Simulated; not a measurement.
# Screening of a field by AlN (10-10), 6 units

AlN (10-10), 6 units in a weak electric field along the normal (PBEsol in the unnamed code), with the atoms relaxed in the field. The curve is the change of the local field over that of the applied one, averaged over planes and then over 2.7 Å along z; ticks mark the 12 atomic layers.

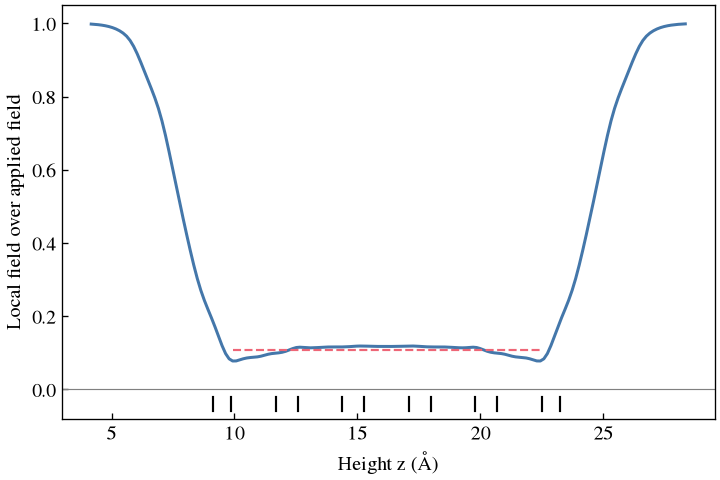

At the edges of the plot the field comes close to the applied one. In the middle it averages 0.11 of the applied field (dashed), whose inverse, about 9.4, is a rough figure for the permittivity of the interior across the layers, from electrons and atoms together. Whether such a sheet can be made isn't tested here.

Unless a measurement is named, the values are calculated.

Wall times in the study that this comes from, which may hold more runs than are used here (unnamed code, relaxation of atoms, PBEsol, AlN, 24 atoms, k-mesh 8×6×1, cutoff 420 eV): 2 runs, 93 to 94 s each, on 4 threads of Arm Neoverse V1, shared host.
